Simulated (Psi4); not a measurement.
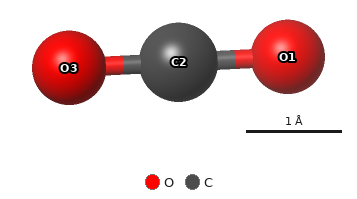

Fig. 1: The structure as given in the input (ball-and-stick view, seen at an oblique angle; atoms are numbered from 1 in the order of the input).

# CO$_{2}$: molecular dynamics (part 1 of 2)

CO$_{2}$, SMILES O=C=O, computed with M06-2X/6-311G**, RKS (Psi4 1.11).

The geometry comes from this level: PBE0-D4/def2-TZVP.

Output
```
gradient() will perform analytic gradient computation.

   => Loading Basis Set <=

    Name: 6-311G**
    Role: ORBITAL
    Keyword: BASIS

         ---------------------------------------------------------
                                   SCF
                              RKS Reference
                        1 Threads,   1525 MiB Core
         ---------------------------------------------------------

  ==> Geometry <==

    Molecular point group: c1
    Full point group: C1

    Geometry (in Angstrom), charge = 0, multiplicity = 1:

       Center              X                  Y                   Z               Mass
    ------------   -----------------  -----------------  -----------------  -----------------
         O            0.383575753754    -1.108669223034     0.035537221128    15.994914619570
         C           -0.002151078062    -0.002326678218    -0.012007472871    12.000000000000
         O           -0.381961932277     1.110414786500    -0.026528753257    15.994914619570

  Running in c1 symmetry.

  Rotational constants: A =   6684.57700  B =      0.38226  C =      0.38224 [cm^-1]
  Rotational constants: A = 200398576.99424  B =  11459.87427  C =  11459.21897 [MHz]
  Nuclear repulsion =   57.685277791652538

  Charge       = 0
  Multiplicity = 1
  Electrons    = 22
  Nalpha       = 11
  Nbeta        = 11

  ==> Algorithm <==

  SCF Algorithm Type is DF.
  DIIS enabled.
  MOM disabled.
  Fractional occupation disabled.
  Guess Type is SAD.
  Energy threshold   = 1.00e-08
  Density threshold  = 1.00e-08
  Integral threshold = 1.00e-12

  ==> Primary Basis <==

  Basis Set: 6-311G**
    Blend: 6-311G**
    Number of shells: 24
    Number of basis functions: 54
    Number of Cartesian functions: 57
    Spherical Harmonics?: true
    Max angular momentum: 2

  ==> DFT Potential <==

   => LibXC <=

    Version 7.1.2

   => Composite Functional: M06-2X <=

    Deriv               =              1
    GGA                 =           TRUE
    Meta                =           TRUE

    Exchange Hybrid     =           TRUE
    MP2 Hybrid          =          FALSE

   => Exchange Functionals <=

    1.0000   XC_HYB_MGGA_X_M06_2X

   => Exact (HF) Exchange <=

    0.5400               HF

   => Correlation Functionals <=

    1.0000   XC_MGGA_C_M06_2X

   => LibXC Density Thresholds  <==

    XC_MGGA_C_M06_2X:  1.00E-12
    XC_HYB_MGGA_X_M06_2X:  1.00E-15

   => Molecular Quadrature <=

    Radial Scheme          =       TREUTLER
    Pruning Scheme         =           NONE
    Nuclear Scheme         =       TREUTLER

    Blocking Scheme        =         OCTREE
    BS radius alpha        =              1
    Pruning alpha          =              1
    Radial Points          =             75
    Spherical Points       =            302
    Total Points           =          64509
    Total Blocks           =            547
    Max Points             =            254
    Max Functions          =             54
    Weights Tolerance      =       1.00E-15

   => Loading Basis Set <=

    Name: (6-311G** AUX)
    Role: JKFIT
    Keyword: DF_BASIS_SCF

  ==> Integral Setup <==

  DFHelper Memory: AOs need 0.006 GiB; user supplied 0.899 GiB.
  SCF_SUBTYPE=INCORE selected. In-core MEM_DF algorithm will be used.
  Using in-core AOs.

  ==> MemDFJK: Density-Fitted J/K Matrices <==

    J tasked:                   Yes
    K tasked:                   Yes
    wK tasked:                   No
    Memory [MiB]:               920
    Algorithm:                 Core
    Schwarz Cutoff:           1E-12
    Mask sparsity (%):       1.0974
    Fitting Condition:        1E-10

   => Auxiliary Basis Set <=

  Basis Set: (6-311G** AUX)
    Blend: CC-PVTZ-JKFIT
    Number of shells: 75
    Number of basis functions: 237
    Number of Cartesian functions: 288
    Spherical Harmonics?: true
    Max angular momentum: 4

  Cached 100.0% of DFT collocation blocks in 0.219 [GiB].

  Minimum eigenvalue in the overlap matrix is 8.4164521038E-03.
  Reciprocal condition number of the overlap matrix is 2.1704820069E-03.
    Using symmetric orthogonalization.

  ==> Pre-Iterations <==

  SCF Guess: Superposition of Atomic Densities via on-the-fly atomic UHF (no occupation information).

   -------------------------
    Irrep   Nso     Nmo
   -------------------------
     A         54      54
   -------------------------
    Total      54      54
   -------------------------

  ==> Iterations <==

                           Total Energy        Delta E     RMS |[F,P]|

   @DF-RKS iter SAD:  -187.97522925041099   -1.87975e+02   0.00000e+00
   @DF-RKS iter   1:  -188.46982250850010   -4.94593e-01   1.02121e-02 DIIS/ADIIS
   @DF-RKS iter   2:  -188.39594094132482    7.38816e-02   1.34871e-02 DIIS/ADIIS
   @DF-RKS iter   3:  -188.56803571811099   -1.72095e-01   5.57212e-04 DIIS/ADIIS
   @DF-RKS iter   4:  -188.56838019338608   -3.44475e-04   1.34413e-04 DIIS/ADIIS
   @DF-RKS iter   5:  -188.56839771329248   -1.75199e-05   4.77963e-05 DIIS
   @DF-RKS iter   6:  -188.56839895050686   -1.23721e-06   3.32572e-05 DIIS
   @DF-RKS iter   7:  -188.56840009082617   -1.14032e-06   1.46164e-06 DIIS
   @DF-RKS iter   8:  -188.56840009453799   -3.71182e-09   2.45560e-07 DIIS
   @DF-RKS iter   9:  -188.56840009469030   -1.52312e-10   3.19335e-08 DIIS
   @DF-RKS iter  10:  -188.56840009469204   -1.73372e-12   3.59932e-09 DIIS
  Energy and wave function converged.

  ==> Post-Iterations <==

   Electrons on quadrature grid:
      Ntotal   =   22.0000005069 ; deviation = 5.069e-07

    Orbital Energies [Eh]
    ---------------------

    Doubly Occupied:

       1A    -19.709104     2A    -19.708275     3A    -10.742897
       4A     -1.287471     5A     -1.239030     6A     -0.662127
       7A     -0.608265     8A     -0.601679     9A     -0.601678
      10A     -0.446359    11A     -0.446344

    Virtual:

      12A      0.073407    13A      0.074745    14A      0.112249
      15A      0.346474    16A      0.398084    17A      0.398093
      18A      0.535812    19A      0.690589    20A      0.755241
      21A      0.815158    22A      0.815284    23A      0.987408
      24A      0.987560    25A      1.072208    26A      1.229814
      27A      1.229818    28A      1.311738    29A      1.437040
      30A      1.438062    31A      1.601209    32A      2.518481
      33A      2.520132    34A      2.632616    35A      2.811763
      36A      2.811829    37A      2.914549    38A      2.914617
      39A      3.120318    40A      3.121709    41A      3.209607
      42A      3.611331    43A      3.646544    44A      3.647779
      45A      3.655034    46A      4.942896    47A      4.942913
      48A      5.002729    49A      5.002941    50A      5.530737
      51A      5.643864    52A     24.332393    53A     49.919768
      54A     50.102534

    Final Occupation by Irrep:
              A
    DOCC [    11 ]
    NA   [    11 ]
    NB   [    11 ]

  @DF-RKS Final Energy:  -188.56840009469204

   => Energetics <=

    Nuclear Repulsion Energy =             57.6852777916525383
    One-Electron Energy =                -371.4293739730134121
    Two-Electron Energy =                 136.0046901341800947
    DFT Exchange-Correlation Energy =     -10.8289940475112498
    Empirical Dispersion Energy =           0.0000000000000000
    VV10 Nonlocal Energy =                  0.0000000000000000
    Total Energy =                       -188.5684000946920378

Computation Completed

Properties will be evaluated at   0.000000,   0.000000,   0.000000 [a0]

Properties computed using the SCF density matrix

 Multipole Moments:

 ------------------------------------------------------------------------------------
     Multipole            Electronic (a.u.)      Nuclear  (a.u.)        Total (a.u.)
 ------------------------------------------------------------------------------------

 L = 1.  Multiply by 2.5417464519 to convert [e a0] to [Debye]
 Dipole X            :         -0.0013516            0.0000078           -0.0013439
 Dipole Y            :         -0.0092718            0.0000084           -0.0092634
 Dipole Z            :         -0.0183384            0.0000433           -0.0182951
 Magnitude           :                                                    0.0205506

 ------------------------------------------------------------------------------------

	total time  =          1 seconds =       0.02 minutes

         ------------------------------------------------------------
                                   SCF GRAD
         ------------------------------------------------------------

  ==> Geometry <==

    Molecular point group: c1
    Full point group: C1

    Geometry (in Angstrom), charge = 0, multiplicity = 1:

       Center              X                  Y                   Z               Mass
    ------------   -----------------  -----------------  -----------------  -----------------
         O            0.383575753754    -1.108669223034     0.035537221128    15.994914619570
         C           -0.002151078062    -0.002326678218    -0.012007472871    12.000000000000
         O           -0.381961932277     1.110414786500    -0.026528753257    15.994914619570

  Nuclear repulsion =   57.685277791652538

  ==> Basis Set <==

  Basis Set: 6-311G**
    Blend: 6-311G**
    Number of shells: 24
    Number of basis functions: 54
    Number of Cartesian functions: 57
    Spherical Harmonics?: true
    Max angular momentum: 2

  ==> DFJKGrad: Density-Fitted SCF Gradients <==

    Gradient:                    1
    J tasked:                  Yes
    K tasked:                  Yes
    wK tasked:                  No
    Integrals threads:           1
    Memory [MiB]:             1144
    Schwarz Cutoff:          1E-12
    Fitting Condition:       1E-10

   => Auxiliary Basis Set <=

  Basis Set: (6-311G** AUX)
    Blend: CC-PVTZ-JKFIT
    Number of shells: 75
    Number of basis functions: 237
    Number of Cartesian functions: 288
    Spherical Harmonics?: true
    Max angular momentum: 4

  ==> DFT Potential <==

   => LibXC <=

    Version 7.1.2

   => Composite Functional: M06-2X <=

    Deriv               =              1
    GGA                 =           TRUE
    Meta                =           TRUE

    Exchange Hybrid     =           TRUE
    MP2 Hybrid          =          FALSE

   => Exchange Functionals <=

    1.0000   XC_HYB_MGGA_X_M06_2X

   => Exact (HF) Exchange <=

    0.5400               HF

   => Correlation Functionals <=

    1.0000   XC_MGGA_C_M06_2X

   => LibXC Density Thresholds  <==

    XC_MGGA_C_M06_2X:  1.00E-12
    XC_HYB_MGGA_X_M06_2X:  1.00E-15

   => Molecular Quadrature <=

    Radial Scheme          =       TREUTLER
    Pruning Scheme         =           NONE
    Nuclear Scheme         =       TREUTLER

    Blocking Scheme        =         OCTREE
    BS radius alpha        =              1
    Pruning alpha          =              1
    Radial Points          =             75
    Spherical Points       =            302
    Total Points           =          64509
    Total Blocks           =            547
    Max Points             =            254
    Max Functions          =             54
    Weights Tolerance      =       1.00E-15

  -Total Gradient:
     Atom            X                  Y                   Z
    ------   -----------------  -----------------  -----------------
       1        0.013673749114    -0.037643283462     0.003863228905
       2        0.000554265499    -0.005621364094    -0.005503520053
       3       -0.014228181376     0.043284041272     0.001666412354

	total time  =          0 seconds =       0.00 minutes
```

Standard output
```
step   0  Epot   -5131.253834  Ekin  0.059530  Etot   -5131.194305 eV  T   153.5 K
step   1  Epot   -5131.251865  Ekin  0.057596  Etot   -5131.194270 eV  T   148.5 K
step   2  Epot   -5131.241226  Ekin  0.047252  Etot   -5131.193974 eV  T   121.9 K
step   3  Epot   -5131.226670  Ekin  0.033075  Etot   -5131.193595 eV  T    85.3 K
step   4  Epot   -5131.214036  Ekin  0.020666  Etot   -5131.193370 eV  T    53.3 K
step   5  Epot   -5131.206773  Ekin  0.013399  Etot   -5131.193375 eV  T    34.6 K
step   6  Epot   -5131.204906  Ekin  0.011440  Etot   -5131.193466 eV  T    29.5 K
step   7  Epot   -5131.207131  Ekin  0.013649  Etot   -5131.193482 eV  T    35.2 K
step   8  Epot   -5131.213143  Ekin  0.019690  Etot   -5131.193453 eV  T    50.8 K
step   9  Epot   -5131.223230  Ekin  0.029688  Etot   -5131.193542 eV  T    76.6 K
step  10  Epot   -5131.235916  Ekin  0.042103  Etot   -5131.193813 eV  T   108.6 K
step  11  Epot   -5131.246997  Ekin  0.052870  Etot   -5131.194126 eV  T   136.3 K
step  12  Epot   -5131.251533  Ekin  0.057259  Etot   -5131.194274 eV  T   147.7 K
step  13  Epot   -5131.246991  Ekin  0.052827  Etot   -5131.194164 eV  T   136.2 K
step  14  Epot   -5131.234817  Ekin  0.040953  Etot   -5131.193864 eV  T   105.6 K
step  15  Epot   -5131.219563  Ekin  0.026038  Etot   -5131.193525 eV  T    67.1 K
step  16  Epot   -5131.206583  Ekin  0.013301  Etot   -5131.193282 eV  T    34.3 K
step  17  Epot   -5131.199821  Ekin  0.006615  Etot   -5131.193206 eV  T    17.1 K
step  18  Epot   -5131.200631  Ekin  0.007341  Etot   -5131.193290 eV  T    18.9 K
step  19  Epot   -5131.207819  Ekin  0.014347  Etot   -5131.193472 eV  T    37.0 K
step  20  Epot   -5131.218573  Ekin  0.024905  Etot   -5131.193668 eV  T    64.2 K
step  21  Epot   -5131.229782  Ekin  0.035972  Etot   -5131.193809 eV  T    92.8 K
step  22  Epot   -5131.239129  Ekin  0.045251  Etot   -5131.193878 eV  T   116.7 K
step  23  Epot   -5131.245448  Ekin  0.051536  Etot   -5131.193912 eV  T   132.9 K
step  24  Epot   -5131.248150  Ekin  0.054178  Etot   -5131.193972 eV  T   139.7 K
step  25  Epot   -5131.246343  Ekin  0.052282  Etot   -5131.194061 eV  T   134.8 K
step  26  Epot   -5131.238853  Ekin  0.044782  Etot   -5131.194071 eV  T   115.5 K
step  27  Epot   -5131.225841  Ekin  0.031978  Etot   -5131.193863 eV  T    82.5 K
step  28  Epot   -5131.210746  Ekin  0.017298  Etot   -5131.193448 eV  T    44.6 K
step  29  Epot   -5131.199939  Ekin  0.006867  Etot   -5131.193072 eV  T    17.7 K
step  30  Epot   -5131.199049  Ekin  0.006021  Etot   -5131.193028 eV  T    15.5 K
step  31  Epot   -5131.208703  Ekin  0.015343  Etot   -5131.193360 eV  T    39.6 K
step  32  Epot   -5131.223891  Ekin  0.030076  Etot   -5131.193814 eV  T    77.6 K
step  33  Epot   -5131.237642  Ekin  0.043548  Etot   -5131.194094 eV  T   112.3 K
step  34  Epot   -5131.245410  Ekin  0.051296  Etot   -5131.194114 eV  T   132.3 K
step  35  Epot   -5131.246513  Ekin  0.052524  Etot   -5131.193989 eV  T   135.4 K
step  36  Epot   -5131.242593  Ekin  0.048729  Etot   -5131.193864 eV  T   125.7 K
step  37  Epot   -5131.235494  Ekin  0.041706  Etot   -5131.193788 eV  T   107.5 K
step  38  Epot   -5131.226451  Ekin  0.032725  Etot   -5131.193726 eV  T    84.4 K
step  39  Epot   -5131.216570  Ekin  0.022941  Etot   -5131.193628 eV  T    59.2 K
step  40  Epot   -5131.207527  Ekin  0.014041  Etot   -5131.193486 eV  T    36.2 K
```

Trajectory as extended XYZ (Å, eV, eV/Å), 41 frames, from step=0 to step=40
```
3
Properties=species:S:1:pos:R:3:forces:R:3 step=0 energy=-5131.25388
O     0.3716   -1.0919    0.0882   -0.0882   0.2638  -0.0205
C     0.0001    0.0001    0.0001   -0.0026  -0.0018  -0.0015
O    -0.3718    1.0918   -0.0883    0.0908  -0.2620   0.0220
3
Properties=species:S:1:pos:R:3:forces:R:3 step=1 energy=-5131.25191
O     0.3680   -1.0862    0.0889    0.2575  -0.7147   0.0540
C     0.0023   -0.0022   -0.0003   -0.2740   0.7158  -0.0493
O    -0.3698    1.0878   -0.0887    0.0165  -0.0009  -0.0047
3
Properties=species:S:1:pos:R:3:forces:R:3 step=2 energy=-5131.24127
O     0.3646   -1.0809    0.0896    0.5805  -1.6403   0.1267
C     0.0042   -0.0038   -0.0007   -0.5036   1.3243  -0.0905
O    -0.3677    1.0838   -0.0891   -0.0774   0.3180  -0.0365
3
Properties=species:S:1:pos:R:3:forces:R:3 step=3 energy=-5131.22671
O     0.3615   -1.0766    0.0903    0.8319  -2.3654   0.1851
C     0.0057   -0.0044   -0.0011   -0.6325   1.6482  -0.1103
O    -0.3658    1.0799   -0.0895   -0.2003   0.7206  -0.0752
```

The Psi4 run behind this (3 atoms in its input) took 76 s on one thread of Intel Xeon 6975P-C (Granite Rapids). The host was shared with other jobs, which can slow a run.
